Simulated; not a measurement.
**A CdS/MgSe heterostructure: alignment and tunnelling**

Wanted: offsets, T(E) and decay with thickness for CdS/MgSe. The lead is CdS zinc blende(001) and the layer set into it MgSe zinc blende(001), on a common net of side 4.243 Å (+1.0 % and +0.0 % against typed lattice constants near PBE's). Layer spacings come from each crystal relaxed along the normal on that net, and the joins take bond lengths estimated from both crystals. The first steps treat the bulk crystals alone. r2SCAN has lattice constants of its own, so the true strain differs.

Main program and level: unnamed code; r2SCAN DFT, plane waves, PAW files, in the first sound run; inputs show where later runs differ.

**1. Set-up**

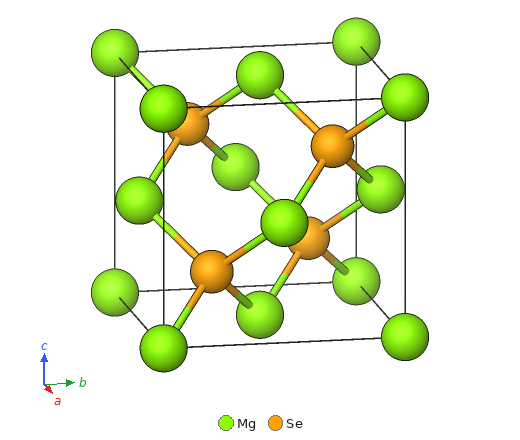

The cell as given, slightly off an axis (magnesium green, selenium orange). This picture shows the conventional cell, with its axes. Bonds to atoms that aren't drawn are left out. Some periodic images of atoms are drawn too.

**2. Relaxing along the normal, strain 0.0001, crystal MgSe zinc blende(001)**

The crystal is held to the common net and relaxed along the normal.

Contents of input.yaml:

```yaml
crystal:
  lattice:
    - [4.243, 0.0, 0.0]
    - [0.0, 4.243, 0.0]
    - [0.0, 0.0, 5.9996442984]
  atoms:
    - { symbol: Mg, position: [0.0, 0.0, 0.0] }
    - { symbol: Se, position: [0.5, 0.0, 0.25] }
    - { symbol: Mg, position: [0.5, 0.5, 0.5] }
    - { symbol: Se, position: [0.0, 0.5, 0.75] }
kpoints:
  mp_grid: { grid: [6, 6, 4] }
scf:
  occupations: { method: fixed }
  max_iter: 120
hamiltonian:
  xc: r2scan
output: {}
relax:
  f_tol: 0.01
  max_steps: 40
  cell: { fix: [a, b, angles] }
```

Run with:

```console
$ dft run input.yaml --threads 4 --pin off --max-ram 10240MiB --backend cpu --events-out ev --progress --plain --runs-dir out
```

Numbers of over 12 decimals in the logs are rounded to 6 here.

The log of the run:

```text
Engine: dft, aarch64-unknown-linux-gnu
Pseudopotentials: kind: paw
Pseudopotential: Mg, paw, valence charge 10, recommended cutoff 500 eV (meta_gga), Mg.paw
Pseudopotential: Se, paw, valence charge 16, recommended cutoff 500 eV (meta_gga), Se.paw
Functional definition: r2SCAN
  parameter k0 = 0.174
  parameter k1 = 0.065
  parameter a1 = 4.9479
  exchange = r2scan_x(k0 = k0, k1 = k1, a1 = a1)
  correlation = r2scan_c
Crystal: 4 atoms, lattice volume = 108.012 Å³
Basis set: ecut = 500 eV, 2725 PW (Γ), exchange–correlation on 128×128×180 points (64 copies of the dense FFT grid, shifted against one another)
Bands: 32, of which v1, the nominal top of the filled ones, is band 26 counted from 1 (25 counted from 0)
Symmetry: 16 space group operations
Space group: I-4m2 (ITA 119), of the structure as read, at distance tolerance 4.8e-5 Å
k-points: 30 of 144 (time reversal used)
Non-local potential: Mg, projectors of the file, l = 0: 3, l = 1: 2, l = 2: 1
Non-local potential: Se, projectors of the file, l = 0: 2, l = 1: 2, l = 2: 3, l = 3: 1
PAW form: soft (Blöchl's): semilocal exchange-correlation on the pseudo side does not see the compensation charge
PAW frozen core: Mg, regenerated for the run's functional (the file was generated under x = pbe(κ = 0.804, μ = 0.219515), c = pbe(β = 0.066725))
PAW frozen core: Se, regenerated for the run's functional (the file was generated under x = pbe(κ = 0.804, μ = 0.219515), c = pbe(β = 0.066725))
PAW one-centre angular grid: Mg, 302 points (default); XC on 224 Gauss nodes
PAW one-centre angular grid: Se, 590 points (default); XC on 160 Gauss nodes
Initial density: superposition of atomic densities (neutral atoms: chi_scale 0, normalization atom), corrected by the library's trained network
Initial wavefunctions: pseudopotential atomic-orbital guess
Functional: x = r2scan, c = r2scan; τ floored in thin density (d = 2e-4 eV/Å³)
SCF iter   1: F=—  HF=-14814.883896 eV  |F-HF|=—  |Δ(HF+E_count)|=         —  Δρ=5.41e-3  dr2=2.09e-2  dr2_τ=1.31e-2  ethr=1.77e-3  ⟨swp⟩=5.0  Hψ=3342  notcnv=0  defer=120
preconditioner: auto → Resta (q_TF=auto, 2.415 Å⁻¹)  ε∞=2.8  [insulator: Δε(μ)=3.209 eV  Ē_g=10.695 eV  n_scr=28 (ndim 8)  ℏωp=14.3 eV  f_vac=0.129  ε∞_Penn≈2.8]
SCF iter   2: F=—  HF=-14814.924410 eV  |F-HF|=—  |Δ(HF+E_count)|=   4.05e-2  Δρ=2.44e-3  dr2=6.05e-3  dr2_τ=1.39e-4  ethr=4.01e-5  ⟨swp⟩=3.0  Hψ=2099  notcnv=0  defer=120
SCF iter   3: F=—  HF=-14814.924437 eV  |F-HF|=—  |Δ(HF+E_count)|=   2.70e-5  Δρ=7.10e-4  dr2=7.55e-4  dr2_τ=1.43e-5  ethr=1.16e-5  ⟨swp⟩=3.0  Hψ=1745  notcnv=0  defer=90
automatic band count: iteration 3 solves 31 bands in place of 32: the levels show a gap, and the empty bands left out lie too high to hold charge; the band table lists the bands solved (type scf.n_extra_bands for more)
SCF iter   4: F=—  HF=-14814.924466 eV  |F-HF|=—  |Δ(HF+E_count)|=   2.91e-5  Δρ=2.02e-4  dr2=4.68e-5  dr2_τ=1.47e-6  ethr=1.45e-6  ⟨swp⟩=2.0  Hψ=1198  notcnv=0  defer=90
SCF iter   5: F=—  HF=-14814.924465 eV  |F-HF|=—  |Δ(HF+E_count)|=   9.42e-7  Δρ=5.32e-5  dr2=4.40e-6  dr2_τ=8.89e-8  ethr=9.00e-8  ⟨swp⟩=2.0  Hψ=1625  notcnv=0  defer=26
SCF iter   6: F=—  HF=-14814.924466 eV  |F-HF|=—  |Δ(HF+E_count)|=   1.02e-6  Δρ=9.64e-6  dr2=1.04e-7  dr2_τ=2.19e-9  ethr=8.46e-9  ⟨swp⟩=3.0  Hψ=1685  notcnv=0  defer=28
SCF iter   7: F=-14814.924466 eV  HF=-14814.924466 eV  |F-HF|=1.48e-9  |Δ(HF+E_count)|=   9.44e-8  Δρ=1.26e-6  dr2=2.50e-9  dr2_τ=3.17e-11  ethr=1.92e-10  ⟨swp⟩=4.0  Hψ=2850  notcnv=0
SCF 1 converged in 7 iterations: F = -14814.924466 eV  dr2 = 2.50e-9
  greatest PAW one-centre occupation: 1.000 electrons in one spin orbital (limit 2), on the Mg atom at site 2 (counted from 0), in its partial waves of l = 0
relax step   1: F+E_penalty+E_count = -14814.92446592 eV  Δ(F+E_penalty+E_count) = +0.000e0 eV  max|allowed force component| = 2.342e-17 eV/Å  Δτ_max = 0.0000 Å  P = -1.256 GPa  Ω = 108.012 Å³  fix = [a, b, alpha, beta, gamma]  reactions: a -1.255, b -1.255 GPa  (7 SCF iters, dr2 threshold 1.00e-7 eV, accepted)
Crystal: 4 atoms, lattice volume = 106.147 Å³
Basis set: ecut = 500 eV, 2709 PW (Γ), exchange–correlation on 128×128×180 points (64 copies of the dense FFT grid, shifted against one another)
Initial density: handed on by an earlier stage of this run
Initial wavefunctions: those handed on with the density
iter 1 solved again at ethr=2.07e-6 eV; its pass at ethr=3.10e-3 eV (dr2=1.08e-3 eV) is discarded
SCF iter   1: F=—  HF=-14814.930992 eV  |F-HF|=—  |Δ(HF+E_count)|=         —  Δρ=8.94e-4  dr2=1.09e-3  dr2_τ=1.25e-3  ethr=2.07e-6  ⟨swp⟩=2.1  Hψ=4467  notcnv=0  defer=54
automatic band count: iteration 1 solves 30 bands in place of 32: the levels show a gap, and the empty bands left out lie too high to hold charge; the band table lists the bands solved (type scf.n_extra_bands for more)
preconditioner: auto → Resta (q_TF=auto, 2.422 Å⁻¹)  ε∞=3.1  [insulator: Δε(μ)=3.245 eV  Ē_g=9.985 eV  n_scr=28 (ndim 8)  ℏωp=14.4 eV  f_vac=0.120  ε∞_Penn≈3.1]
SCF iter   2: F=—  HF=-14814.933242 eV  |F-HF|=—  |Δ(HF+E_count)|=   2.25e-3  Δρ=5.60e-4  dr2=4.60e-4  dr2_τ=7.96e-6  ethr=2.07e-6  ⟨swp⟩=2.1  Hψ=1206  notcnv=0  defer=60
SCF iter   3: F=—  HF=-14814.933316 eV  |F-HF|=—  |Δ(HF+E_count)|=   7.34e-5  Δρ=1.16e-4  dr2=1.87e-5  dr2_τ=8.05e-7  ethr=8.85e-7  ⟨swp⟩=2.0  Hψ=1380  notcnv=0  defer=60
SCF iter   4: F=—  HF=-14814.933341 eV  |F-HF|=—  |Δ(HF+E_count)|=   2.50e-5  Δρ=4.12e-5  dr2=1.47e-6  dr2_τ=5.43e-8  ethr=3.60e-8  ⟨swp⟩=2.0  Hψ=1144  notcnv=0
SCF iter   5: F=-14814.933343 eV  HF=-14814.933343 eV  |F-HF|=2.14e-7  |Δ(HF+E_count)|=   2.09e-6  Δρ=1.19e-5  dr2=1.76e-7  dr2_τ=9.56e-9  ethr=7.69e-10  ⟨swp⟩=4.2  Hψ=3354  notcnv=0
SCF 2 converged in 5 iterations: F = -14814.933343 eV  dr2 = 1.76e-7
relax step   2: F+E_penalty+E_count = -14814.93334271 eV  Δ(F+E_penalty+E_count) = -8.877e-3 eV  max|allowed force component| = 8.489e-17 eV/Å  Δτ_max = 0.0000 Å  P = -0.461 GPa  Ω = 106.147 Å³  energy of the carried Pulay correction = +1.483e-4 eV  fix = [a, b, alpha, beta, gamma]  reactions: a -0.572, b -0.572 GPa  (5 SCF iters, dr2 threshold 4.00e-7 eV, accepted)
Crystal: 4 atoms, lattice volume = 105.712 Å³
Basis set: ecut = 500 eV, 2701 PW (Γ), exchange–correlation on 128×128×180 points (64 copies of the dense FFT grid, shifted against one another)
iter 1 solved again at ethr=1.13e-7 eV; its pass at ethr=3.10e-3 eV (dr2=5.88e-5 eV) is discarded
SCF iter   1: F=—  HF=-14814.933555 eV  |F-HF|=—  |Δ(HF+E_count)|=         —  Δρ=2.12e-4  dr2=6.17e-5  dr2_τ=7.01e-5  ethr=1.13e-7  ⟨swp⟩=2.9  Hψ=4065  notcnv=0  defer=59
automatic band count: iteration 1 solves 30 bands in place of 32: the levels show a gap, and the empty bands left out lie too high to hold charge; the band table lists the bands solved (type scf.n_extra_bands for more)
preconditioner: auto → Resta (q_TF=auto, 2.424 Å⁻¹)  ε∞=3.1  [insulator: Δε(μ)=3.266 eV  Ē_g=10.001 eV  n_scr=28 (ndim 8)  ℏωp=14.4 eV  f_vac=0.124  ε∞_Penn≈3.1]
SCF iter   2: F=—  HF=-14814.933694 eV  |F-HF|=—  |Δ(HF+E_count)|=   1.40e-4  Δρ=1.32e-4  dr2=2.58e-5  dr2_τ=4.31e-7  ethr=1.13e-7  ⟨swp⟩=2.0  Hψ=1200  notcnv=0  defer=60
SCF iter   3: F=—  HF=-14814.933699 eV  |F-HF|=—  |Δ(HF+E_count)|=   4.56e-6  Δρ=2.99e-5  dr2=1.25e-6  dr2_τ=7.22e-8  ethr=4.96e-8  ⟨swp⟩=2.0  Hψ=1320  notcnv=0  defer=60
SCF iter   4: F=-14814.933700 eV  HF=-14814.933700 eV  |F-HF|=7.10e-8  |Δ(HF+E_count)|=   1.25e-6  Δρ=1.11e-5  dr2=9.92e-8  dr2_τ=4.97e-9  ethr=2.73e-10  ⟨swp⟩=3.0  Hψ=4189  notcnv=0
SCF 3 converged in 4 iterations: F = -14814.933700 eV  dr2 = 9.92e-8
relax step   3: F+E_penalty+E_count = -14814.93370038 eV  Δ(F+E_penalty+E_count) = -3.577e-4 eV  max|allowed force component| = 8.560e-17 eV/Å  Δτ_max = 0.0000 Å  P = -0.267 GPa  Ω = 105.712 Å³  energy of the carried Pulay correction = +1.834e-4 eV  fix = [a, b, alpha, beta, gamma]  reactions: a -0.401, b -0.401 GPa  (4 SCF iters, dr2 threshold 1.42e-7 eV, accepted)
Initial wavefunctions: pseudopotential atomic-orbital guess (no wavefunctions were taken with the density)
iter 1 solved again at ethr=5.71e-8 eV; its pass at ethr=3.10e-3 eV (dr2=2.97e-5 eV) is discarded
SCF iter   1: F=—  HF=-14814.933515 eV  |F-HF|=—  |Δ(HF+E_count)|=         —  Δρ=1.49e-5  dr2=1.04e-7  dr2_τ=1.36e-7  ethr=5.71e-8  ⟨swp⟩=3.6  Hψ=5628  notcnv=0  defer=120
preconditioner: auto → Resta (q_TF=auto, 2.424 Å⁻¹)  ε∞=2.8  [insulator: Δε(μ)=3.269 eV  Ē_g=10.736 eV  n_scr=28 (ndim 8)  ℏωp=14.4 eV  f_vac=0.125  ε∞_Penn≈2.8]
SCF iter   2: F=—  HF=-14814.933514 eV  |F-HF|=—  |Δ(HF+E_count)|=   6.90e-7  Δρ=8.57e-6  dr2=4.60e-8  dr2_τ=3.08e-9  ethr=2.00e-10  ⟨swp⟩=2.0  Hψ=1684  notcnv=0  defer=116
SCF iter   3: F=—  HF=-14814.933514 eV  |F-HF|=—  |Δ(HF+E_count)|=   7.59e-8  Δρ=3.33e-6  dr2=9.74e-9  dr2_τ=4.16e-10  ethr=8.84e-11  ⟨swp⟩=2.0  Hψ=1124  notcnv=0  defer=116
SCF iter   4: F=—  HF=-14814.933514 eV  |F-HF|=—  |Δ(HF+E_count)|=   1.60e-8  Δρ=5.41e-7  dr2=2.88e-10  dr2_τ=1.24e-11  ethr=1.87e-11  ⟨swp⟩=2.0  Hψ=1144  notcnv=0  defer=116
SCF iter   5: F=-14814.933514 eV  HF=-14814.933514 eV  |F-HF|=1.09e-11  |Δ(HF+E_count)|=  3.24e-10  Δρ=6.82e-8  dr2=5.10e-12  dr2_τ=1.71e-13  ethr=1.00e-12  ⟨swp⟩=3.0  Hψ=3777  notcnv=0
SCF 4 converged in 5 iterations: F = -14814.933514 eV  dr2 = 5.10e-12
relax step   4: F+E_penalty+E_count = -14814.93351418 eV  Δ(F+E_penalty+E_count) = +1.862e-4 eV  max|allowed force component| = 7.709e-17 eV/Å  Δτ_max = 0.0000 Å  P = -0.266 GPa  Ω = 105.712 Å³  fix = [a, b, alpha, beta, gamma]  reactions: a -0.400, b -0.400 GPa  stress off target by 2.20e-3 GPa on what of the cell is left free  SCF on the basis re-selected at this cell (its energy is not comparable with the rows above)  (5 SCF iters)
basis re-selected at this cell: Δ(F+E_penalty+E_count) = +1.862e-4 eV, ΔP = +0.001 GPa vs the last step (what re-selecting the basis moved, of the pressure what is left beyond the Pulay correction that the steps carried, after the strain that the cell walked since its last selection, with what the two solves' SCF thresholds leave and, on support functions, any second-order correction that the steps lacked; it is no m [...]
SCF converged after 5 iterations
Free energy (F): -14814.933514 eV
Harris-Foulkes:  -14814.933514 eV  (|F-HF|=1.09e-11)
Internal energy: -14814.933514 eV  (E = F + TS)
E sigma→0 (E₀):  -14814.933514 eV
Fermi energy:    3.847014 eV
--- Per-component energies (eV) ---
  E_band       = -1604.175892
  E_kinetic    = 390.996330
  E_local      = -8835.955159  (includes V_loc(G=0)·N_el)
  E_nonlocal   = -1001.145423
  E_hartree    = 3895.296562
  E_xc         = -252.890427
  E_vxc        = -292.827848  (∫ρ·V_xc dr)
  E_paw        = -4441.803835  (= ΣΔE_a)
  E_vpaw       = 328.561315  (= ΣTr[D̂ρ^β])
  E_aug_tail   = -0.000416  (compensation charges beyond the density's cutoff)
  E_vtau       = 15.602270  (kinetic-family band-sum trace: ∫τ·v_τ [+ j·A + Jᵃ·Aᵃ] dr)
  E_ewald      = -4565.849189
  E_core_change = -3.581957  (= ΣΔE_core)
  E_smearing   = -0.000000  (= −TS)
  E_closure    = 0.000000  (closes the sum)
  Σ components = -14814.933514   (vs F -14814.933514, Δ=0.00e0)
--- Forces (eV/Å), atoms counted from 1 ---
  atom   1  Mg    -0.00000000     0.00000000     0.00000000
  atom   2  Se     0.00000000    -0.00000000     0.00000000
  atom   3  Mg    -0.00000000     0.00000000     0.00000000
  atom   4  Se     0.00000000    -0.00000000     0.00000000
  max |Σ_I F_I| component: 2.50e-16 eV/Å
--- Stress (GPa, compression-positive) ---
       -0.399866       0.000000       0.000000
        0.000000      -0.399866       0.000000
        0.000000       0.000000       0.002198
  P = ⅓ Tr σ = -0.2658 GPa (-2.658 kbar)
--- Relaxed structure (3 steps of the walk, 3 accepted, 1 SCFs on fresh bases) ---
  F+E_penalty+E_count = -14814.93351418 eV   max|allowed force component| = 7.709e-17 eV/Å   (the final SCF, on the basis selected at the relaxed cell)
  cell:  # Å, volume = 105.7120 Å³
    - [4.243, 0.0, 0]
    - [0.0, 4.243, 0]
    - [0, 0, 5.871893]
  atoms:
    - { symbol: Mg, position: [0, 0, 0] }
    - { symbol: Se, position: [0.5, 0, 0.250000] }
    - { symbol: Mg, position: [0.5, 0.5, 0.500000] }
    - { symbol: Se, position: [0, 0.5, 0.750000] }
```

The job ended after 13 s (4 threads of Arm Neoverse V2, shared host; peak memory 0.56 GiB; 51 s of CPU time).

The steps of the relaxation:

| step | energy less that of the first step (eV) | largest force component (eV/Å) | pressure (GPa) | volume (Å³) |
| --- | --- | --- | --- | --- |
| 1 | 0.0000 | 0.0000 | -1.26 | 108.01 |
| 2 | -0.0089 | 0.0000 | -0.46 | 106.15 |
| 3 | -0.0092 | 0.0000 | -0.27 | 105.71 |
| 4* | -0.0090 | 0.0000 | -0.27 | 105.71 |

Relaxation steps marked * repeat the geometry before them on a plane-wave basis chosen anew for their cell, so energy and pressure can jump there.

Forces are held to the 16 operations that the run works with; a distortion that breaks them can't arise in this run.

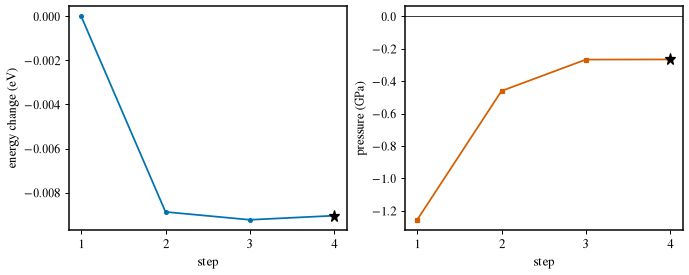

Energy and pressure along the relaxation. Stars mark steps on a basis chosen anew.

| cell as run | before | after | change |
| --- | --- | --- | --- |
| a (Å) | 4.243 | 4.243 | +0.0 % |
| b (Å) | 4.243 | 4.243 | +0.0 % |
| c (Å) | 6.000 | 5.872 | -2.1 % |
| volume (Å³/atom) | 27.00 | 26.43 | -2.1 % |

The relaxed structure:

```cif
data_structure
_symmetry_space_group_name_H-M 'P 1'
_symmetry_Int_Tables_number 1
_cell_length_a 4.2430
_cell_length_b 4.2430
_cell_length_c 5.8719
_cell_angle_alpha 90.000
_cell_angle_beta 90.000
_cell_angle_gamma 90.000
_cell_volume 105.71
loop_
_atom_site_label
_atom_site_type_symbol
_atom_site_fract_x
_atom_site_fract_y
_atom_site_fract_z
_atom_site_occupancy
Mg1 Mg 0.00000 0.00000 0.00000 1
Se2 Se 0.50000 0.00000 0.25000 1
Mg3 Mg 0.50000 0.50000 0.50000 1
Se4 Se 0.00000 0.50000 0.75000 1
```

Numbers from this step:

```yaml
free_energy: -14814.9335 eV
fermi_energy: 3.847 eV
pressure: -0.2658 GPa
```

**3. Band edges, strain 0.0001, crystal MgSe zinc blende(001)**

The band edges of this cell are searched, off the mesh as well.

Edit input.yaml of step 2 so:

```diff
@@ -4,3 +4,3 @@
     - [0.0, 4.243, 0.0]
-    - [0.0, 0.0, 5.9996442984]
+    - [0.0, 0.0, 5.8718932067]
   atoms:
@@ -12,2 +12,3 @@
   mp_grid: { grid: [6, 6, 4] }
+  band_path: { path: [VBM, CBM], npoints: 24 }
 scf:
@@ -17,6 +18,7 @@
   xc: r2scan
-output: {}
-relax:
-  f_tol: 0.01
-  max_steps: 40
-  cell: { fix: [a, b, angles] }
+output:
+  eigenvalues: true
+checkpoint:
+  write: MgSe.run
+  compress: false
+  write_wavefunctions: false
```

The log of the run:

```text
[...]
Crystal: 4 atoms, lattice volume = 105.712 Å³
Basis set: ecut = 500 eV, 2701 PW (Γ), exchange–correlation on 128×128×180 points (64 copies of the dense FFT grid, shifted against one another)
Bands: 32, of which v1, the nominal top of the filled ones, is band 26 counted from 1 (25 counted from 0)
Symmetry: 16 space group operations
[...]
k-points: 30 of 144 (time reversal used)
[...]
SCF iter   1: F=—  HF=-14814.890254 eV  |F-HF|=—  |Δ(HF+E_count)|=         —  Δρ=5.47e-3  dr2=2.06e-2  dr2_τ=1.40e-2  ethr=1.77e-3  ⟨swp⟩=5.0  Hψ=3371  notcnv=0  defer=120
[...]
SCF iter   6: F=-14814.933514 eV  HF=-14814.933514 eV  |F-HF|=7.40e-8  |Δ(HF+E_count)|=   1.02e-6  Δρ=9.44e-6  dr2=9.55e-8  dr2_τ=2.05e-9  ethr=1.92e-10  ⟨swp⟩=6.4  Hψ=4203  notcnv=0
SCF 1 converged in 6 iterations: F = -14814.933514 eV  dr2 = 9.55e-8
[...]
NSCF: frozen V_eff on 40 k-points
[...]
SCF converged after 6 iterations
Free energy (F): -14814.933514 eV
[...]
Internal energy: -14814.933514 eV  (E = F + TS)
E sigma→0 (E₀):  -14814.933514 eV
Fermi energy:    3.847122 eV
[...]
--- Band table (eV; the first three rows and the last of 30) ---
  k-point 0: bands = [... 22 lower, 2.6323, 3.7888, 3.7888, 3.8471, 7.1158, 7.6701, 9.2129, 11.5829, ... 2 higher]
  k-point 1: bands = [... 22 lower, 2.7732, 3.1137, 3.5825, 3.5825, 8.0887, 8.1298, 9.4528, 10.9792, ... 2 higher]
  k-point 2: bands = [... 22 lower, 3.1465, 3.1465, 3.1465, 3.1465, 8.9914, 8.9914, 10.0530, 10.0530, ... 2 higher]
  k-point 29: bands = [... 22 lower, 1.9289, 1.9289, 2.4317, 2.4317, 9.5588, 9.5588, 11.7607, 11.7607, ... 2 higher]
```

Run time: 15 s. Hardware: 4 threads; peak memory 0.55 GiB.

Numbers from this step:

| Quantity | Value |
| --- | --- |
| gap on the k-mesh | 3.269 eV |
| gap on path | 3.269 eV, by band count; negative where bands overlap |
| edge places on path | 0, 0 1/A along the path |

Levels at VBM (eV): -2.87, -1.21, -1.21, -0.06, -0.06, 0.00, 3.27, 3.82, 5.37, 7.74, 7.74, 7.74.

The searched edges give 3.27 eV, as on the mesh.

(Continued in part 2 of 5.)

[Logs are printed without paths, hosts, clocks, repeated set-up lines and the standing remarks that a program may print on its own settings, such as how far it seeks lower states.]

[Hosts, paths, dates, database ids (printed as entryN), source tags and the programs' standing remarks are cut or masked in the printed files.]
